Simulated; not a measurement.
**Geometry relaxation, with input and output: SiNH5O**

The run: geometry relaxation of SiNH5O. Method and program: RKS PBE/def2-SVP.

The input holds or restrains some coordinates. It belongs to a series of runs on one base structure; here: pulled along the bonds that form and break, towards end B. Figures and captions count atoms from 1; the log counts them from 0 in places.

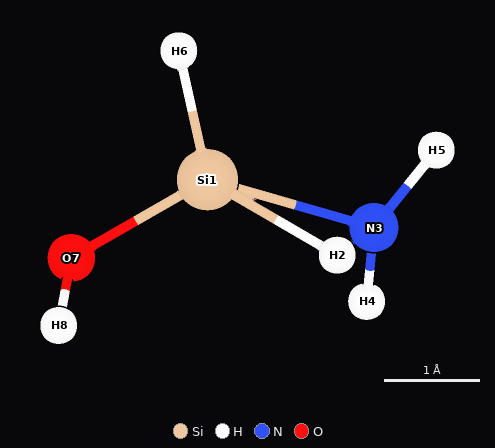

**Figure 1.** The input geometry (ball-and-stick view, seen at a tilt; atoms are numbered from 1 in the order of the input).

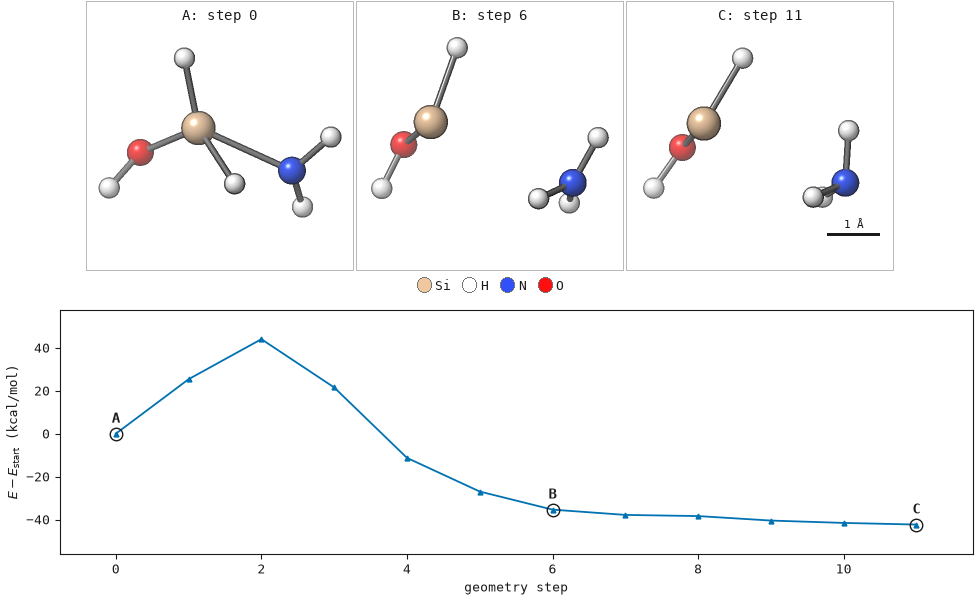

**Figure 2.** Frames of the restrained relaxation (ball-and-stick view, seen at a tilt) above the curves, on which the letters mark them (the first geometry is step 0 here and step 1 in the log).

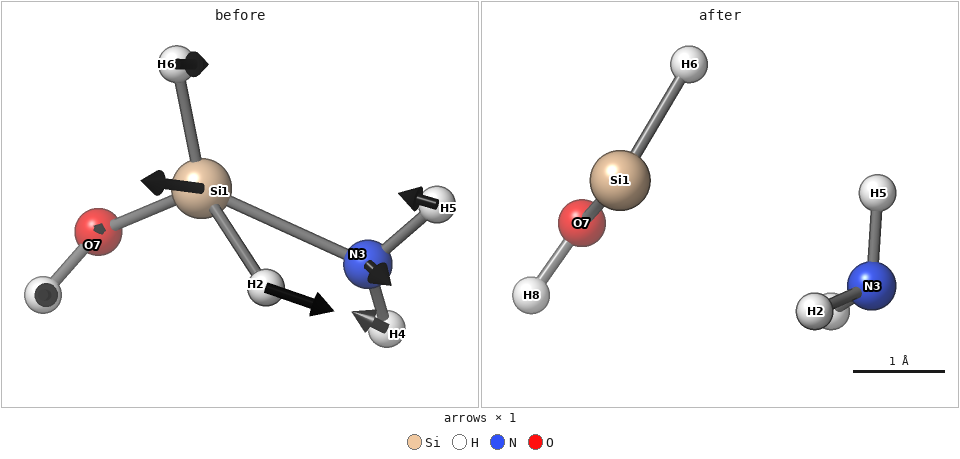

**Figure 3.** Before (left) and after (right) the restrained relaxation, at one scale (ball-and-stick view, seen at a tilt). The black arrows give the displacements, at true length. The energy falls by 42.3 kcal/mol in 11 geometry steps. Largest force component: 4.3 eV/Å at the start, 0.56 eV/Å at the end. The atom that moves furthest after the best rigid fit is Si1 (0.83 Å). Largest moves by element: Si 0.83 Å, H 0.80 Å, N 0.41 Å, O 0.11 Å. Distances before and after: Si1–H2 1.660 → 2.662 Å, Si1–N3 2.020 → 3.011 Å, H2–N3 1.463 → 1.042 Å, Si1–H6 1.459 → 1.550 Å. New bonds form: H2–N3 (1.46 → 1.04 Å). Bonds break: Si1–H2 (1.66 → 2.66 Å), Si1–N3 (2.02 → 3.01 Å). Among the angles that change: H6–Si1–O7 109.5° → 95.3°, H4–N3–H5 120.0° → 107.2°. (Atoms are counted from 1 in the order of the input.)

The input that produced these results follows, with the program's output.

Input
```yaml
crystal:
  periodic: [false, false, false]
  atoms:
    - { symbol: Si, position_ang: [0.0, 0.0, 0.0] }
    - { symbol: H, position_ang: [0.8198, 0.0, 1.4434] }
    - { symbol: "N", position_ang: [1.9526, 0.0, 0.5176] }
    - { symbol: H, position_ang: [2.4509, -0.918, 0.3369] }
    - { symbol: H, position_ang: [2.4539, 0.918, 0.3453] }
    - { symbol: H, position_ang: [-0.6877, 1.1914, -0.4862] }
    - { symbol: O, position_ang: [-0.7913, -1.3709, -0.5594] }
    - { symbol: H, position_ang: [-1.2459, -1.8365, 0.2129] }
basis:
  gaussian: { orbitals: def2-SVP }
hamiltonian:
  xc: pbe
relax:
  f_tol: 0.15
  max_steps: 25
  restrain:
    - { distance: [1, 2], at: 1.06, k: 30.0 }
    - { distance: [0, 1], at: 2.66, k: 30.0 }
    - { distance: [0, 2], at: 3.02, k: 30.0 }
```

Command:
```bash
dft run input.yaml --threads 1 --pin off --max-ram 2048MiB --backend cpu --events-out ev --progress --plain --runs-dir out
```

Log
```
The last accepted step is kept in [file] (removed where the run ends without a failure and the disk answers)
Engine: dft, aarch64-unknown-linux-gnu
Functional definition: PBE
  parameter kappa = 0.804
  parameter beta = 0.06672455060314922
  exchange = pbe_x(kappa = kappa, mu = beta*pi^2/3)
  correlation = pbe_c(beta = beta)
801 factors; their error is unknown
mean field evaluation 1: about -11468.4201 eV, gradient 7.7e1 eV
mean field evaluation 2: about -11405.8464 eV, gradient 1.6e2 eV
mean field evaluation 4: about -11478.2104 eV, gradient 2.9e1 eV
mean field evaluation 8: about -11480.3972 eV, gradient 1.2e-1 eV
mean field evaluation 16: about -11480.3464 eV, gradient 3.9e-4 eV
mean field -11480.34637022 eV, -421.8949474472 hartree, gradient 1.5e-5 eV, S^2 0.000000; 0 other end points of the search recorded, 0 dependent functions left out
the calculation of the forces begins
reference -11480.34640169 eV, -421.8949486040 hartree; 17, 17 occupied and 54, 54 virtual orbitals, 801 factors
relax step   1: F+E_penalty+E_count = -11480.34637022 eV  Δ(F+E_penalty+E_count) = +0.000e0 eV  max|allowed force component| = 4.335e0 eV/Å  E_restraint = 32.43598318 eV  max|allowed force component, restraints' pulls added| = 4.320e1 eV/Å  Δτ_max = 0.0000 Å  (27 SCF iters, accepted)
  distance H 1 - N 2 = 1.4630 Å
  distance Si 0 - H 1 = 1.6600 Å
  distance Si 0 - N 2 = 2.0200 Å
these checks for a lower state are left out or cut short: starts, cluster_reference, orbital_swaps, neighbouring_geometries, increment
801 factors; their error is unknown
mean field -11479.24526167 eV, -421.8544824543 hartree, gradient 1.9e-5 eV, S^2 0.000000; 0 other end points of the search recorded, 0 dependent functions left out
[... from here on the field's lines of each further geometry are left out, up to the last ...]
relax step   2: F+E_penalty+E_count = -11479.24526167 eV  Δ(F+E_penalty+E_count) = +1.101e0 eV  max|allowed force component| = 6.654e0 eV/Å  E_restraint = 17.21896883 eV  max|allowed force component, restraints' pulls added| = 2.996e1 eV/Å  Δτ_max = 0.1963 Å  (35 SCF iters, accepted)
relax step   3: F+E_penalty+E_count = -11478.43627082 eV  Δ(F+E_penalty+E_count) = +8.090e-1 eV  max|allowed force component| = 8.033e0 eV/Å  E_restraint = 6.58198191 eV  max|allowed force component, restraints' pulls added| = 1.833e1 eV/Å  Δτ_max = 0.1949 Å  (36 SCF iters, accepted)
relax step   4: F+E_penalty+E_count = -11479.41167975 eV  Δ(F+E_penalty+E_count) = -9.754e-1 eV  max|allowed force component| = 7.352e0 eV/Å  E_restraint = 1.06876267 eV  max|allowed force component, restraints' pulls added| = 8.503e0 eV/Å  Δτ_max = 0.1944 Å  (36 SCF iters, accepted)
relax step   5: F+E_penalty+E_count = -11480.83438658 eV  Δ(F+E_penalty+E_count) = -1.423e0 eV  max|allowed force component| = 4.250e0 eV/Å  E_restraint = 0.02997556 eV  max|allowed force component, restraints' pulls added| = 3.535e0 eV/Å  Δτ_max = 0.1949 Å  (33 SCF iters, accepted)
relax step   6: F+E_penalty+E_count = -11481.51467407 eV  Δ(F+E_penalty+E_count) = -6.803e-1 eV  max|allowed force component| = 1.590e0 eV/Å  E_restraint = 0.00610015 eV  max|allowed force component, restraints' pulls added| = 1.590e0 eV/Å  Δτ_max = 0.1945 Å  (29 SCF iters, accepted)
relax step   7: F+E_penalty+E_count = -11481.88002051 eV  Δ(F+E_penalty+E_count) = -3.653e-1 eV  max|allowed force component| = 1.754e0 eV/Å  E_restraint = 0.01435350 eV  max|allowed force component, restraints' pulls added| = 1.754e0 eV/Å  Δτ_max = 0.1949 Å  (32 SCF iters, accepted)
relax step   8: F+E_penalty+E_count = -11481.98685405 eV  Δ(F+E_penalty+E_count) = -1.068e-1 eV  max|allowed force component| = 1.986e0 eV/Å  E_restraint = 0.01395964 eV  max|allowed force component, restraints' pulls added| = 1.986e0 eV/Å  Δτ_max = 0.1904 Å  (34 SCF iters, accepted)
relax step   9: F+E_penalty+E_count = -11482.01038199 eV  Δ(F+E_penalty+E_count) = -2.353e-2 eV  max|allowed force component| = 2.251e0 eV/Å  E_restraint = 0.02507996 eV  max|allowed force component, restraints' pulls added| = 2.761e0 eV/Å  Δτ_max = 0.1927 Å  (35 SCF iters, accepted)
relax step  10: F+E_penalty+E_count = -11482.10097445 eV  Δ(F+E_penalty+E_count) = -9.059e-2 eV  max|allowed force component| = 1.521e0 eV/Å  E_restraint = 0.02059572 eV  max|allowed force component, restraints' pulls added| = 1.966e0 eV/Å  Δτ_max = 0.0838 Å  (28 SCF iters, accepted)
relax step  11: F+E_penalty+E_count = -11482.14858471 eV  Δ(F+E_penalty+E_count) = -4.761e-2 eV  max|allowed force component| = 7.087e-1 eV/Å  E_restraint = 0.00975809 eV  max|allowed force component, restraints' pulls added| = 6.554e-1 eV/Å  Δτ_max = 0.1829 Å  (28 SCF iters, accepted)
the calculation of the forces begins
reference -11482.18170788 eV, -421.9623948622 hartree; 17, 17 occupied and 54, 54 virtual orbitals, 801 factors
relax step  12: F+E_penalty+E_count = -11482.18167554 eV  Δ(F+E_penalty+E_count) = -3.309e-2 eV  max|allowed force component| = 5.633e-1 eV/Å  E_restraint = 0.00596325 eV  max|allowed force component, restraints' pulls added| = 1.073e-1 eV/Å  Δτ_max = 0.1158 Å  (29 SCF iters, accepted)
  distance H 1 - N 2 = 1.0422 Å
  distance Si 0 - H 1 = 2.6618 Å
  distance Si 0 - N 2 = 3.0112 Å
801 factors; their error is unknown
mean field -11482.18167554 eV, -421.9623936739 hartree, gradient 1.5e-5 eV, S^2 0.000000; 1 other end points of the search recorded, 0 dependent functions left out
the calculation of the forces begins
reference -11482.18170788 eV, -421.9623948622 hartree; 17, 17 occupied and 54, 54 virtual orbitals, 801 factors
Total energy: -11482.18170788 eV, -421.9623948622 hartree
Atom 0 at    -0.738982     0.139999     0.335175 Å, force     0.142168     0.053542     0.105158 eV/Å
Atom 1 at     1.577702     0.075534     1.644378 Å, force     0.371243    -0.025830    -0.344069 eV/Å
Atom 2 at     2.228335     0.017030     0.832313 Å, force    -0.563276     0.030166     0.363201 eV/Å
Atom 3 at     2.013049    -0.845435     0.318000 Å, force    -0.016619    -0.060118    -0.009966 eV/Å
Atom 4 at     2.025037     0.804040     0.204859 Å, force     0.029514     0.072408    -0.025000 eV/Å
Atom 5 at    -0.279347     1.078350    -0.809622 Å, force     0.029776     0.006217    -0.038145 eV/Å
Atom 6 at    -0.770214    -1.268549    -0.620787 Å, force     0.015505     0.030879    -0.084419 eV/Å
Atom 7 at    -1.103280    -2.016969    -0.093817 Å, force    -0.008311    -0.107265     0.033240 eV/Å
Dipole moment:    -0.088141    -0.222925     0.095963 e Å
```

Trajectory as extended XYZ (Å, eV, eV/Å), 12 frames, from step=1 to step=12
```
8
Properties=species:S:1:pos:R:3:forces:R:3 step=1 energy=-11480.34637
Si    0.0000    0.0000    0.0000    0.6182  -0.5021   4.3346
H     0.8198    0.0000    1.4434   -2.0634  -0.0203   0.0951
N     1.9526    0.0000    0.5176    0.4361   0.0757  -1.8094
H     2.4509   -0.9180    0.3369    0.0871   1.2065  -0.1643
H     2.4539    0.9180    0.3453    0.1490  -1.2334  -0.2520
H    -0.6877    1.1914   -0.4862    0.3403   0.7858  -1.2111
O    -0.7913   -1.3709   -0.5594   -0.5312  -1.0763   0.1571
H    -1.2459   -1.8365    0.2129    0.9639   0.7642  -1.1500
8
Properties=species:S:1:pos:R:3:forces:R:3 step=2 energy=-11479.24526
Si   -0.1668    0.0082   -0.1033    2.6857  -0.6435   6.6542
H     0.9391    0.0002    1.5187   -0.5478   0.0247  -1.7075
N     2.0149    0.0007    0.5926   -1.8904   0.0703  -0.7119
H     2.4573   -0.9130    0.3345    0.3251   0.8282  -0.0342
H     2.4612    0.9131    0.3422    0.4194  -0.8223  -0.0492
H    -0.6989    1.2111   -0.5057   -0.4916   2.3379  -2.2381
O    -0.8125   -1.4017   -0.5771   -1.1881  -2.2452  -1.1349
H    -1.2420   -1.8347    0.2087    0.6878   0.4498  -0.7785
8
Properties=species:S:1:pos:R:3:forces:R:3 step=3 energy=-11478.43627
Si   -0.3464    0.0099   -0.1789    2.4897  -0.2492   8.0330
H     1.0872   -0.0007    1.5478    1.5161   0.0141  -2.7012
N     2.0669    0.0004    0.6897   -2.3400   0.0978   0.2357
H     2.4591   -0.9066    0.3367    0.0068   0.8625   0.3871
H     2.4638    0.9068    0.3447    0.1030  -0.8585   0.4042
H    -0.7100    1.2427   -0.5355   -0.7091   3.6188  -3.3397
O    -0.8303   -1.4339   -0.5968   -1.5756  -3.6823  -2.6411
H    -1.2381   -1.8345    0.2028    0.5091   0.1968  -0.3781
8
Properties=species:S:1:pos:R:3:forces:R:3 step=4 energy=-11479.41168
Si   -0.5396    0.0309   -0.1736    0.6315  -1.8442   7.3522
H     1.2718   -0.0010    1.5447    2.1319   0.0070  -2.4169
N     2.1142    0.0014    0.7857   -1.2743   0.0392   0.4261
H     2.4545   -0.8923    0.3505   -0.5117   1.0104   0.6844
H     2.4612    0.8933    0.3590   -0.4008  -0.9411   0.6877
H    -0.7148    1.3034   -0.6042   -0.2239   3.3322  -3.9099
O    -0.8596   -1.5020   -0.6412   -0.5982  -1.5525  -2.9043
H    -1.2355   -1.8497    0.1896    0.2456  -0.0510   0.0806
8
Properties=species:S:1:pos:R:3:forces:R:3 step=5 energy=-11480.83439
Si   -0.6967    0.0056   -0.0611   -0.0106   0.7530   4.2503
H     1.3986   -0.0030    1.5378    0.5282   0.0068  -0.6311
N     2.1572    0.0013    0.8291   -0.1885   0.0328  -0.2717
H     2.4395   -0.8721    0.3649   -0.3293   0.3783   0.3209
H     2.4492    0.8752    0.3742   -0.2758  -0.3446   0.3262
H    -0.7023    1.3557   -0.7109    0.3477   0.2770  -2.1028
O    -0.8704   -1.5221   -0.6880   -0.1662  -0.5587  -1.7765
H    -1.2229   -1.8566    0.1645    0.0946  -0.5447  -0.1154
8
Properties=species:S:1:pos:R:3:forces:R:3 step=6 energy=-11481.51467
Si   -0.7756    0.0611    0.1078    0.0949  -0.4887   0.7333
H     1.4467   -0.0012    1.5837    1.0205   0.0276  -1.0309
N     2.1751    0.0036    0.8235   -1.0802  -0.0276   0.8157
H     2.4293   -0.8658    0.3611   -0.1972  -0.0122   0.0432
H     2.4430    0.8720    0.3712   -0.1327   0.0809   0.0495
H    -0.6717    1.3198   -0.8227    0.2251  -0.6365  -0.6717
O    -0.8882   -1.4991   -0.7286   -0.0837   1.5902   0.6032
H    -1.2063   -1.9062    0.1146    0.1533  -0.5337  -0.5424
8
Properties=species:S:1:pos:R:3:forces:R:3 step=7 energy=-11481.88002
Si   -0.7880    0.0831    0.2371    0.2732   0.2014  -0.4215
H     1.5026    0.0077    1.6348    0.7218   0.0246  -0.8333
N     2.1784    0.0086    0.8407   -0.5798  -0.0839   0.4022
H     2.3655   -0.8626    0.3355   -0.2624   0.2704   0.1996
H     2.4052    0.8814    0.3603   -0.2362  -0.1662   0.1637
H    -0.6246    1.1514   -0.9089    0.1121  -0.3120   0.1232
O    -0.9245   -1.3481   -0.7372   -0.3256  -0.0834   1.7544
H    -1.1623   -1.9375    0.0482    0.2969   0.1491  -1.3882
8
Properties=species:S:1:pos:R:3:forces:R:3 step=8 energy=-11481.98685
Si   -0.6912    0.0825    0.2646   -0.0784   0.0882  -0.2059
H     1.5582    0.0410    1.6766    0.3698   0.0247  -0.6892
N     2.2398    0.0210    0.8926   -0.1652  -0.5533   0.3791
H     2.1884   -0.8087    0.2912   -0.1646   0.0483   0.2535
H     2.3058    0.8637    0.3356   -0.2050   0.4660  -0.0730
H    -0.5181    1.0745   -0.9183    0.1127   0.0088   0.0335
O    -1.0110   -1.2893   -0.7323    0.0927  -1.0997   1.9862
H    -1.1195   -2.0007    0.0006    0.0379   1.0171  -1.6841
8
Properties=species:S:1:pos:R:3:forces:R:3 step=9 energy=-11482.01038
Si   -0.7186    0.1166    0.3207    0.0318  -0.4535  -0.4096
H     1.5830    0.0754    1.6719   -0.2694   0.0824   0.0904
N     2.2394    0.0098    0.8932    0.0740   0.1243  -1.8877
H     2.0312   -0.8194    0.2874    0.0587   0.4430   0.7286
H     2.1763    0.8334    0.2346   -0.0667  -0.6559   0.9991
H    -0.4050    1.0660   -0.8487    0.1500   0.1826  -0.0656
O    -0.8197   -1.2853   -0.7098   -0.7187  -1.0963   2.2508
H    -1.1343   -2.0126   -0.0389    0.7405   1.3734  -1.7060
8
Properties=species:S:1:pos:R:3:forces:R:3 step=10 energy=-11482.10097
Si   -0.7491    0.1380    0.3256    0.1440  -0.3952  -0.1495
H     1.5614    0.0677    1.6550   -0.0962  -0.0270  -0.0371
N     2.2072   -0.0039    0.8613   -0.0439   0.4022  -1.2348
H     1.9854   -0.8144    0.2505   -0.0358   0.2543   0.5121
H     2.1517    0.8442    0.2439   -0.0477  -0.6335   0.7419
H    -0.3252    1.0534   -0.8263    0.1172   0.2282  -0.1698
O    -0.7625   -1.2850   -0.6579   -0.6903  -0.9050   1.5209
H    -1.1166   -2.0160   -0.0417    0.6526   1.0762  -1.1837
8
Properties=species:S:1:pos:R:3:forces:R:3 step=11 energy=-11482.14859
Si   -0.7766    0.1681    0.3365    0.2959  -0.2167   0.0376
H     1.5504    0.0665    1.6381    0.3768  -0.2187  -0.4342
N     2.1848    0.0122    0.8129   -0.5331   0.7087   0.1082
H     2.0467   -0.8603    0.2868   -0.1900   0.1193   0.0913
H     1.9754    0.8277    0.1978    0.1603  -0.5903   0.2813
H    -0.1716    1.0536   -0.7751   -0.1115   0.1177  -0.1367
O    -0.8000   -1.2520   -0.6157    0.0387  -0.3006   0.3168
H    -1.0568   -2.0317   -0.0708   -0.0370   0.3806  -0.2642
8
Properties=species:S:1:pos:R:3:forces:R:3 step=12 energy=-11482.18168
Si   -0.7390    0.1400    0.3352    0.1422   0.0535   0.1052
H     1.5777    0.0755    1.6444    0.3712  -0.0258  -0.3441
N     2.2283    0.0170    0.8323   -0.5633   0.0302   0.3632
H     2.0130   -0.8454    0.3180   -0.0166  -0.0601  -0.0100
H     2.0250    0.8040    0.2049    0.0295   0.0724  -0.0250
H    -0.2793    1.0783   -0.8096    0.0298   0.0062  -0.0381
O    -0.7702   -1.2685   -0.6208    0.0155   0.0309  -0.0844
H    -1.1033   -2.0170   -0.0938   -0.0083  -0.1073   0.0332
```

Summary

| quantity | value |
| --- | --- |
| outcome | converged under the restraints of the input |
| total energy | −11482.1817 eV |
| mean-field energy | −11482.1817 eV |
| largest force (length of the vector) at the end, held atoms and coordinates included | 0.671 eV/Å |
| hardware | 1 thread of Arm Neoverse V1, 24 GiB of memory available, shared host |
| wall time | 22 s |
| peak memory | 0.13 GiB |
